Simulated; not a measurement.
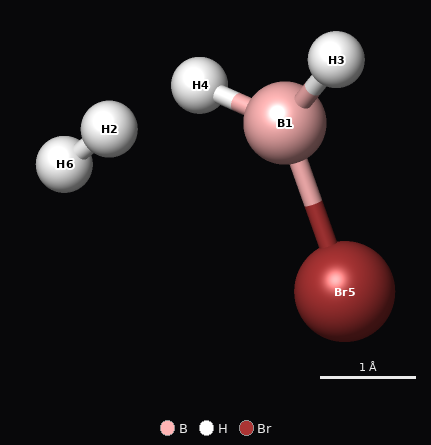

**Figure 1.** The input geometry (ball-and-stick view, seen at a tilt; atoms are numbered from 1 in the order of the input).

# Molecular dynamics, with input and output: BH₄Br (part 1 of 3)

BH₄Br, computed with RKS PBE-D4/def2-SVP.

It belongs to a series of runs on one base structure; here: dynamics from the highest image of the converged band. Figures and captions count atoms from 1; the log counts them from 0 in places.

## Input
```yaml
crystal:
  periodic: [false, false, false]
  atoms:
    - { symbol: B, position_ang: [0.003364, -0.83534, -0.420565] }
    - { symbol: H, position_ang: [0.369577, 0.648068, 2.06718] }
    - { symbol: H, position_ang: [1.017375, -0.197319, -0.594763] }
    - { symbol: H, position_ang: [-1.113183, -0.3774, -0.513932] }
    - { symbol: Br, position_ang: [0.175082, -2.685173, -0.013519] }
    - { symbol: H, position_ang: [-0.316215, 0.361864, 2.2648] }
basis:
  gaussian: { orbitals: def2-SVP }
hamiltonian:
  xc: pbe
  dispersion: d4
md:
  timestep: 0.5
  n_steps: 200
  ensemble: nve
  temperature: 300.0
  initial_velocities: maxwell_boltzmann
  seed: 6063
```

Run on 1 thread of Arm Neoverse V2, 24 GiB of memory available, shared host.

Launched with:
```bash
dft run input.yaml --threads 1 --pin off --max-ram 2048MiB --backend cpu --events-out ev --progress --plain --runs-dir out
```

## What the program printed
```
Engine: dft, aarch64-unknown-linux-gnu
Functional definition: PBE
  parameter kappa = 0.804
  parameter beta = 0.06672455060314922
  exchange = pbe_x(kappa = kappa, mu = beta*pi^2/3)
  correlation = pbe_c(beta = beta)
731 factors; their error is unknown
mean field evaluation 1: about -70763.6987 eV, gradient 2.7e1 eV
mean field evaluation 2: about -70761.3038 eV, gradient 3.8e1 eV
mean field evaluation 4: about -70766.1467 eV, gradient 9.8e-1 eV
mean field evaluation 8: about -70766.0890 eV, gradient 7.4e-2 eV
mean field -70766.08896224 eV, -2600.6058023843 hartree, gradient 4.1e-5 eV, S^2 0.000000; 0 other end points of the search recorded, 0 dependent functions left out
the calculation of the forces begins
reference -70766.08899157 eV, -2600.6058034622 hartree; 22, 22 occupied and 44, 44 virtual orbitals, 731 factors
md step     0: t =     0.00 fs  T =   300.0 K  F+E_penalty+E_count = -70766.15326701 eV  E_kin = 0.155112 eV  conserved = -70765.99815501 eV  (23 SCF iters)
these checks for a lower state are left out or cut short: starts, cluster_reference, orbital_swaps, neighbouring_geometries, increment
731 factors; their error is unknown
mean field evaluation 16: about -70766.1474 eV, gradient 4.2e-1 eV
mean field -70766.08713215 eV, -2600.6057351297 hartree, gradient 1.6e-5 eV, S^2 0.000000; 0 other end points of the search recorded, 0 dependent functions left out
the calculation of the forces begins
reference -70766.08716145 eV, -2600.6057362068 hartree; 22, 22 occupied and 44, 44 virtual orbitals, 731 factors
md step     1: t =     0.50 fs  T =   296.8 K  F+E_penalty+E_count = -70766.15158927 eV  E_kin = 0.153453 eV  conserved = -70765.99813647 eV  (25 SCF iters, 3 dispersion substeps)
[... from here on the SCF iterations and repeated set-up lines of each step are left out, up to the last step ...]
md step     2: t =     1.00 fs  T =   288.3 K  F+E_penalty+E_count = -70766.14710120 eV  E_kin = 0.149038 eV  conserved = -70765.99806355 eV  (25 SCF iters, 3 dispersion substeps)
md step     3: t =     1.50 fs  T =   276.6 K  F+E_penalty+E_count = -70766.14098682 eV  E_kin = 0.143012 eV  conserved = -70765.99797450 eV  (25 SCF iters, 3 dispersion substeps)
md step     4: t =     2.00 fs  T =   264.5 K  F+E_penalty+E_count = -70766.13467165 eV  E_kin = 0.136763 eV  conserved = -70765.99790836 eV  (26 SCF iters, 3 dispersion substeps)
md step     5: t =     2.50 fs  T =   254.0 K  F+E_penalty+E_count = -70766.12921341 eV  E_kin = 0.131325 eV  conserved = -70765.99788846 eV  (25 SCF iters, 3 dispersion substeps)
md step     6: t =     3.00 fs  T =   245.7 K  F+E_penalty+E_count = -70766.12493459 eV  E_kin = 0.127019 eV  conserved = -70765.99791553 eV  (25 SCF iters, 3 dispersion substeps)
md step     7: t =     3.50 fs  T =   238.7 K  F+E_penalty+E_count = -70766.12140996 eV  E_kin = 0.123442 eV  conserved = -70765.99796818 eV  (25 SCF iters, 3 dispersion substeps)
md step     8: t =     4.00 fs  T =   231.7 K  F+E_penalty+E_count = -70766.11780075 eV  E_kin = 0.119789 eV  conserved = -70765.99801152 eV  (26 SCF iters, 3 dispersion substeps)
md step     9: t =     4.50 fs  T =   223.2 K  F+E_penalty+E_count = -70766.11339760 eV  E_kin = 0.115383 eV  conserved = -70765.99801497 eV  (25 SCF iters, 3 dispersion substeps)
md step    10: t =     5.00 fs  T =   213.0 K  F+E_penalty+E_count = -70766.10809296 eV  E_kin = 0.110120 eV  conserved = -70765.99797319 eV  (25 SCF iters, 3 dispersion substeps)
md step    11: t =     5.50 fs  T =   202.2 K  F+E_penalty+E_count = -70766.10246261 eV  E_kin = 0.104547 eV  conserved = -70765.99791528 eV  (25 SCF iters, 3 dispersion substeps)
md step    12: t =     6.00 fs  T =   192.3 K  F+E_penalty+E_count = -70766.09733134 eV  E_kin = 0.099444 eV  conserved = -70765.99788698 eV  (26 SCF iters, 3 dispersion substeps)
md step    13: t =     6.50 fs  T =   184.1 K  F+E_penalty+E_count = -70766.09309963 eV  E_kin = 0.095186 eV  conserved = -70765.99791334 eV  (25 SCF iters, 3 dispersion substeps)
md step    14: t =     7.00 fs  T =   176.8 K  F+E_penalty+E_count = -70766.08937919 eV  E_kin = 0.091404 eV  conserved = -70765.99797516 eV  (26 SCF iters, 3 dispersion substeps)
md step    15: t =     7.50 fs  T =   168.8 K  F+E_penalty+E_count = -70766.08527844 eV  E_kin = 0.087255 eV  conserved = -70765.99802338 eV  (26 SCF iters, 3 dispersion substeps)
md step    16: t =     8.00 fs  T =   158.8 K  F+E_penalty+E_count = -70766.08012678 eV  E_kin = 0.082109 eV  conserved = -70765.99801784 eV  (27 SCF iters, 3 dispersion substeps)
md step    17: t =     8.50 fs  T =   147.2 K  F+E_penalty+E_count = -70766.07407288 eV  E_kin = 0.076118 eV  conserved = -70765.99795455 eV  (26 SCF iters, 3 dispersion substeps)
md step    18: t =     9.00 fs  T =   135.9 K  F+E_penalty+E_count = -70766.06814644 eV  E_kin = 0.070283 eV  conserved = -70765.99786325 eV  (23 SCF iters, 3 dispersion substeps)
md step    19: t =     9.50 fs  T =   127.7 K  F+E_penalty+E_count = -70766.06379960 eV  E_kin = 0.066013 eV  conserved = -70765.99778702 eV  (20 SCF iters, 3 dispersion substeps)
md step    20: t =    10.00 fs  T =   124.7 K  F+E_penalty+E_count = -70766.06223737 eV  E_kin = 0.064477 eV  conserved = -70765.99776038 eV  (20 SCF iters, 3 dispersion substeps)
md step    21: t =    10.50 fs  T =   127.8 K  F+E_penalty+E_count = -70766.06387962 eV  E_kin = 0.066084 eV  conserved = -70765.99779571 eV  (20 SCF iters, 3 dispersion substeps)
md step    22: t =    11.00 fs  T =   135.9 K  F+E_penalty+E_count = -70766.06816772 eV  E_kin = 0.070288 eV  conserved = -70765.99787931 eV  (26 SCF iters, 3 dispersion substeps)
md step    23: t =    11.50 fs  T =   146.6 K  F+E_penalty+E_count = -70766.07377935 eV  E_kin = 0.075804 eV  conserved = -70765.99797572 eV  (26 SCF iters, 3 dispersion substeps)
md step    24: t =    12.00 fs  T =   156.9 K  F+E_penalty+E_count = -70766.07918255 eV  E_kin = 0.081141 eV  conserved = -70765.99804119 eV  (26 SCF iters, 3 dispersion substeps)
md step    25: t =    12.50 fs  T =   164.9 K  F+E_penalty+E_count = -70766.08331523 eV  E_kin = 0.085270 eV  conserved = -70765.99804539 eV  (26 SCF iters, 3 dispersion substeps)
md step    26: t =    13.00 fs  T =   170.3 K  F+E_penalty+E_count = -70766.08605138 eV  E_kin = 0.088059 eV  conserved = -70765.99799228 eV  (25 SCF iters, 3 dispersion substeps)
md step    27: t =    13.50 fs  T =   174.5 K  F+E_penalty+E_count = -70766.08814214 eV  E_kin = 0.090220 eV  conserved = -70765.99792240 eV  (25 SCF iters, 3 dispersion substeps)
md step    28: t =    14.00 fs  T =   179.3 K  F+E_penalty+E_count = -70766.09060933 eV  E_kin = 0.092723 eV  conserved = -70765.99788629 eV  (26 SCF iters, 3 dispersion substeps)
md step    29: t =    14.50 fs  T =   185.8 K  F+E_penalty+E_count = -70766.09399031 eV  E_kin = 0.096083 eV  conserved = -70765.99790681 eV  (25 SCF iters, 3 dispersion substeps)
md step    30: t =    15.00 fs  T =   193.5 K  F+E_penalty+E_count = -70766.09799764 eV  E_kin = 0.100035 eV  conserved = -70765.99796233 eV  (25 SCF iters, 3 dispersion substeps)
md step    31: t =    15.50 fs  T =   200.8 K  F+E_penalty+E_count = -70766.10183190 eV  E_kin = 0.103823 eV  conserved = -70765.99800846 eV  (25 SCF iters, 3 dispersion substeps)
md step    32: t =    16.00 fs  T =   206.6 K  F+E_penalty+E_count = -70766.10483631 eV  E_kin = 0.106822 eV  conserved = -70765.99801444 eV  (25 SCF iters, 3 dispersion substeps)
md step    33: t =    16.50 fs  T =   210.8 K  F+E_penalty+E_count = -70766.10695848 eV  E_kin = 0.108977 eV  conserved = -70765.99798184 eV  (25 SCF iters, 3 dispersion substeps)
md step    34: t =    17.00 fs  T =   214.3 K  F+E_penalty+E_count = -70766.10872944 eV  E_kin = 0.110792 eV  conserved = -70765.99793710 eV  (25 SCF iters, 3 dispersion substeps)
md step    35: t =    17.50 fs  T =   218.4 K  F+E_penalty+E_count = -70766.11085913 eV  E_kin = 0.112947 eV  conserved = -70765.99791178 eV  (25 SCF iters, 3 dispersion substeps)
md step    36: t =    18.00 fs  T =   224.0 K  F+E_penalty+E_count = -70766.11374695 eV  E_kin = 0.115821 eV  conserved = -70765.99792596 eV  (25 SCF iters, 3 dispersion substeps)
md step    37: t =    18.50 fs  T =   230.5 K  F+E_penalty+E_count = -70766.11717032 eV  E_kin = 0.119190 eV  conserved = -70765.99798005 eV  (23 SCF iters, 3 dispersion substeps)
md step    38: t =    19.00 fs  T =   236.4 K  F+E_penalty+E_count = -70766.12027996 eV  E_kin = 0.122226 eV  conserved = -70765.99805423 eV  (25 SCF iters, 3 dispersion substeps)
md step    39: t =    19.50 fs  T =   239.4 K  F+E_penalty+E_count = -70766.12191129 eV  E_kin = 0.123797 eV  conserved = -70765.99811427 eV  (25 SCF iters, 3 dispersion substeps)
md step    40: t =    20.00 fs  T =   237.9 K  F+E_penalty+E_count = -70766.12111811 eV  E_kin = 0.122993 eV  conserved = -70765.99812545 eV  (25 SCF iters, 3 dispersion substeps)
md step    41: t =    20.50 fs  T =   231.4 K  F+E_penalty+E_count = -70766.11770853 eV  E_kin = 0.119636 eV  conserved = -70765.99807276 eV  (25 SCF iters, 3 dispersion substeps)
md step    42: t =    21.00 fs  T =   221.4 K  F+E_penalty+E_count = -70766.11246952 eV  E_kin = 0.114493 eV  conserved = -70765.99797660 eV  (25 SCF iters, 3 dispersion substeps)
md step    43: t =    21.50 fs  T =   210.7 K  F+E_penalty+E_count = -70766.10684861 eV  E_kin = 0.108961 eV  conserved = -70765.99788766 eV  (25 SCF iters, 3 dispersion substeps)
md step    44: t =    22.00 fs  T =   201.8 K  F+E_penalty+E_count = -70766.10218726 eV  E_kin = 0.104332 eV  conserved = -70765.99785530 eV  (25 SCF iters, 3 dispersion substeps)
md step    45: t =    22.50 fs  T =   195.5 K  F+E_penalty+E_count = -70766.09898248 eV  E_kin = 0.101091 eV  conserved = -70765.99789165 eV  (25 SCF iters, 3 dispersion substeps)
md step    46: t =    23.00 fs  T =   191.0 K  F+E_penalty+E_count = -70766.09670277 eV  E_kin = 0.098739 eV  conserved = -70765.99796424 eV  (25 SCF iters, 3 dispersion substeps)
md step    47: t =    23.50 fs  T =   186.1 K  F+E_penalty+E_count = -70766.09426663 eV  E_kin = 0.096243 eV  conserved = -70765.99802369 eV  (25 SCF iters, 3 dispersion substeps)
md step    48: t =    24.00 fs  T =   179.4 K  F+E_penalty+E_count = -70766.09078333 eV  E_kin = 0.092745 eV  conserved = -70765.99803848 eV  (25 SCF iters, 3 dispersion substeps)
md step    49: t =    24.50 fs  T =   170.3 K  F+E_penalty+E_count = -70766.08603722 eV  E_kin = 0.088028 eV  conserved = -70765.99800893 eV  (25 SCF iters, 3 dispersion substeps)
md step    50: t =    25.00 fs  T =   159.6 K  F+E_penalty+E_count = -70766.08048990 eV  E_kin = 0.082532 eV  conserved = -70765.99795827 eV  (26 SCF iters, 3 dispersion substeps)
md step    51: t =    25.50 fs  T =   148.9 K  F+E_penalty+E_count = -70766.07492493 eV  E_kin = 0.077010 eV  conserved = -70765.99791515 eV  (25 SCF iters, 3 dispersion substeps)
md step    52: t =    26.00 fs  T =   139.5 K  F+E_penalty+E_count = -70766.07000573 eV  E_kin = 0.072106 eV  conserved = -70765.99789967 eV  (25 SCF iters, 3 dispersion substeps)
md step    53: t =    26.50 fs  T =   131.6 K  F+E_penalty+E_count = -70766.06596672 eV  E_kin = 0.068051 eV  conserved = -70765.99791606 eV  (25 SCF iters, 3 dispersion substeps)
md step    54: t =    27.00 fs  T =   124.9 K  F+E_penalty+E_count = -70766.06254849 eV  E_kin = 0.064597 eV  conserved = -70765.99795136 eV  (27 SCF iters, 3 dispersion substeps)
md step    55: t =    27.50 fs  T =   118.4 K  F+E_penalty+E_count = -70766.05919856 eV  E_kin = 0.061219 eV  conserved = -70765.99797993 eV  (26 SCF iters, 3 dispersion substeps)
md step    56: t =    28.00 fs  T =   111.2 K  F+E_penalty+E_count = -70766.05546946 eV  E_kin = 0.057494 eV  conserved = -70765.99797566 eV  (23 SCF iters, 3 dispersion substeps)
md step    57: t =    28.50 fs  T =   103.5 K  F+E_penalty+E_count = -70766.05142050 eV  E_kin = 0.053491 eV  conserved = -70765.99792965 eV  (26 SCF iters, 3 dispersion substeps)
md step    58: t =    29.00 fs  T =    96.5 K  F+E_penalty+E_count = -70766.04774392 eV  E_kin = 0.049880 eV  conserved = -70765.99786353 eV  (26 SCF iters, 3 dispersion substeps)
md step    59: t =    29.50 fs  T =    92.1 K  F+E_penalty+E_count = -70766.04542897 eV  E_kin = 0.047608 eV  conserved = -70765.99782106 eV  (20 SCF iters, 3 dispersion substeps)
md step    60: t =    30.00 fs  T =    91.4 K  F+E_penalty+E_count = -70766.04510177 eV  E_kin = 0.047264 eV  conserved = -70765.99783739 eV  (20 SCF iters, 3 dispersion substeps)
md step    61: t =    30.50 fs  T =    94.0 K  F+E_penalty+E_count = -70766.04650402 eV  E_kin = 0.048595 eV  conserved = -70765.99790913 eV  (21 SCF iters, 3 dispersion substeps)
md step    62: t =    31.00 fs  T =    97.8 K  F+E_penalty+E_count = -70766.04854559 eV  E_kin = 0.050551 eV  conserved = -70765.99799497 eV  (26 SCF iters, 3 dispersion substeps)
md step    63: t =    31.50 fs  T =   100.3 K  F+E_penalty+E_count = -70766.04992226 eV  E_kin = 0.051876 eV  conserved = -70765.99804657 eV  (26 SCF iters, 3 dispersion substeps)
md step    64: t =    32.00 fs  T =   100.2 K  F+E_penalty+E_count = -70766.04984694 eV  E_kin = 0.051807 eV  conserved = -70765.99804040 eV  (27 SCF iters, 3 dispersion substeps)
md step    65: t =    32.50 fs  T =    97.5 K  F+E_penalty+E_count = -70766.04841566 eV  E_kin = 0.050429 eV  conserved = -70765.99798661 eV  (26 SCF iters, 3 dispersion substeps)
md step    66: t =    33.00 fs  T =    93.9 K  F+E_penalty+E_count = -70766.04646025 eV  E_kin = 0.048544 eV  conserved = -70765.99791634 eV  (26 SCF iters, 3 dispersion substeps)
md step    67: t =    33.50 fs  T =    91.3 K  F+E_penalty+E_count = -70766.04506975 eV  E_kin = 0.047207 eV  conserved = -70765.99786301 eV  (26 SCF iters, 3 dispersion substeps)
md step    68: t =    34.00 fs  T =    91.3 K  F+E_penalty+E_count = -70766.04507097 eV  E_kin = 0.047222 eV  conserved = -70765.99784869 eV  (26 SCF iters, 3 dispersion substeps)
md step    69: t =    34.50 fs  T =    94.4 K  F+E_penalty+E_count = -70766.04668457 eV  E_kin = 0.048807 eV  conserved = -70765.99787768 eV  (26 SCF iters, 3 dispersion substeps)
md step    70: t =    35.00 fs  T =    99.6 K  F+E_penalty+E_count = -70766.04945785 eV  E_kin = 0.051522 eV  conserved = -70765.99793559 eV  (25 SCF iters, 3 dispersion substeps)
md step    71: t =    35.50 fs  T =   105.4 K  F+E_penalty+E_count = -70766.05248967 eV  E_kin = 0.054496 eV  conserved = -70765.99799367 eV  (27 SCF iters, 3 dispersion substeps)
md step    72: t =    36.00 fs  T =   110.0 K  F+E_penalty+E_count = -70766.05487679 eV  E_kin = 0.056856 eV  conserved = -70765.99802123 eV  (27 SCF iters, 3 dispersion substeps)
md step    73: t =    36.50 fs  T =   112.5 K  F+E_penalty+E_count = -70766.05618646 eV  E_kin = 0.058183 eV  conserved = -70765.99800350 eV  (25 SCF iters, 3 dispersion substeps)
md step    74: t =    37.00 fs  T =   113.6 K  F+E_penalty+E_count = -70766.05667432 eV  E_kin = 0.058719 eV  conserved = -70765.99795549 eV  (25 SCF iters, 3 dispersion substeps)
md step    75: t =    37.50 fs  T =   114.4 K  F+E_penalty+E_count = -70766.05705174 eV  E_kin = 0.059136 eV  conserved = -70765.99791533 eV  (24 SCF iters, 3 dispersion substeps)
md step    76: t =    38.00 fs  T =   116.0 K  F+E_penalty+E_count = -70766.05791206 eV  E_kin = 0.059996 eV  conserved = -70765.99791632 eV  (26 SCF iters, 3 dispersion substeps)
md step    77: t =    38.50 fs  T =   118.5 K  F+E_penalty+E_count = -70766.05923656 eV  E_kin = 0.061278 eV  conserved = -70765.99795889 eV  (26 SCF iters, 3 dispersion substeps)
md step    78: t =    39.00 fs  T =   120.6 K  F+E_penalty+E_count = -70766.06038867 eV  E_kin = 0.062379 eV  conserved = -70765.99801007 eV  (27 SCF iters, 3 dispersion substeps)
md step    79: t =    39.50 fs  T =   121.0 K  F+E_penalty+E_count = -70766.06060497 eV  E_kin = 0.062574 eV  conserved = -70765.99803082 eV  (26 SCF iters, 3 dispersion substeps)
md step    80: t =    40.00 fs  T =   119.1 K  F+E_penalty+E_count = -70766.05958264 eV  E_kin = 0.061578 eV  conserved = -70765.99800476 eV  (26 SCF iters, 3 dispersion substeps)
md step    81: t =    40.50 fs  T =   115.6 K  F+E_penalty+E_count = -70766.05773400 eV  E_kin = 0.059789 eV  conserved = -70765.99794536 eV  (26 SCF iters, 3 dispersion substeps)
md step    82: t =    41.00 fs  T =   112.4 K  F+E_penalty+E_count = -70766.05598461 eV  E_kin = 0.058101 eV  conserved = -70765.99788360 eV  (26 SCF iters, 3 dispersion substeps)
md step    83: t =    41.50 fs  T =   111.1 K  F+E_penalty+E_count = -70766.05529873 eV  E_kin = 0.057450 eV  conserved = -70765.99784917 eV  (26 SCF iters, 3 dispersion substeps)
md step    84: t =    42.00 fs  T =   112.9 K  F+E_penalty+E_count = -70766.05621614 eV  E_kin = 0.058358 eV  conserved = -70765.99785830 eV  (26 SCF iters, 3 dispersion substeps)
md step    85: t =    42.50 fs  T =   117.4 K  F+E_penalty+E_count = -70766.05859958 eV  E_kin = 0.060691 eV  conserved = -70765.99790873 eV  (26 SCF iters, 3 dispersion substeps)
md step    86: t =    43.00 fs  T =   123.2 K  F+E_penalty+E_count = -70766.06167005 eV  E_kin = 0.063690 eV  conserved = -70765.99798026 eV  (27 SCF iters, 3 dispersion substeps)
md step    87: t =    43.50 fs  T =   128.2 K  F+E_penalty+E_count = -70766.06431899 eV  E_kin = 0.066278 eV  conserved = -70765.99804087 eV  (26 SCF iters, 3 dispersion substeps)
md step    88: t =    44.00 fs  T =   130.6 K  F+E_penalty+E_count = -70766.06560576 eV  E_kin = 0.067547 eV  conserved = -70765.99805908 eV  (27 SCF iters, 3 dispersion substeps)
md step    89: t =    44.50 fs  T =   130.0 K  F+E_penalty+E_count = -70766.06524323 eV  E_kin = 0.067222 eV  conserved = -70765.99802147 eV  (26 SCF iters, 3 dispersion substeps)
md step    90: t =    45.00 fs  T =   127.4 K  F+E_penalty+E_count = -70766.06379679 eV  E_kin = 0.065851 eV  conserved = -70765.99794623 eV  (26 SCF iters, 3 dispersion substeps)
md step    91: t =    45.50 fs  T =   124.8 K  F+E_penalty+E_count = -70766.06240456 eV  E_kin = 0.064528 eV  conserved = -70765.99787686 eV  (27 SCF iters, 3 dispersion substeps)
md step    92: t =    46.00 fs  T =   124.3 K  F+E_penalty+E_count = -70766.06212102 eV  E_kin = 0.064267 eV  conserved = -70765.99785404 eV  (26 SCF iters, 3 dispersion substeps)
md step    93: t =    46.50 fs  T =   126.5 K  F+E_penalty+E_count = -70766.06330613 eV  E_kin = 0.065420 eV  conserved = -70765.99788645 eV  (27 SCF iters, 3 dispersion substeps)
md step    94: t =    47.00 fs  T =   130.6 K  F+E_penalty+E_count = -70766.06549655 eV  E_kin = 0.067551 eV  conserved = -70765.99794538 eV  (24 SCF iters, 3 dispersion substeps)
md step    95: t =    47.50 fs  T =   135.1 K  F+E_penalty+E_count = -70766.06782778 eV  E_kin = 0.069837 eV  conserved = -70765.99799041 eV  (27 SCF iters, 3 dispersion substeps)
md step    96: t =    48.00 fs  T =   138.6 K  F+E_penalty+E_count = -70766.06964146 eV  E_kin = 0.071643 eV  conserved = -70765.99799837 eV  (27 SCF iters, 3 dispersion substeps)
md step    97: t =    48.50 fs  T =   140.9 K  F+E_penalty+E_count = -70766.07084068 eV  E_kin = 0.072867 eV  conserved = -70765.99797386 eV  (27 SCF iters, 3 dispersion substeps)
md step    98: t =    49.00 fs  T =   142.9 K  F+E_penalty+E_count = -70766.07182419 eV  E_kin = 0.073885 eV  conserved = -70765.99793968 eV  (27 SCF iters, 3 dispersion substeps)
md step    99: t =    49.50 fs  T =   145.5 K  F+E_penalty+E_count = -70766.07313767 eV  E_kin = 0.075218 eV  conserved = -70765.99792004 eV  (27 SCF iters, 3 dispersion substeps)
md step   100: t =    50.00 fs  T =   149.2 K  F+E_penalty+E_count = -70766.07509648 eV  E_kin = 0.077168 eV  conserved = -70765.99792897 eV  (27 SCF iters, 3 dispersion substeps)
md step   101: t =    50.50 fs  T =   154.0 K  F+E_penalty+E_count = -70766.07756672 eV  E_kin = 0.079601 eV  conserved = -70765.99796535 eV  (25 SCF iters, 3 dispersion substeps)
md step   102: t =    51.00 fs  T =   158.5 K  F+E_penalty+E_count = -70766.07998123 eV  E_kin = 0.081968 eV  conserved = -70765.99801304 eV  (25 SCF iters, 3 dispersion substeps)
```

Timing: the PBE-D4/def2-SVP dynamics run behind this (6 atoms in its input) needed 3.5 min (wall time) on one thread of Arm Neoverse V2. The machine was shared, so the time is rough. The program was a development build.
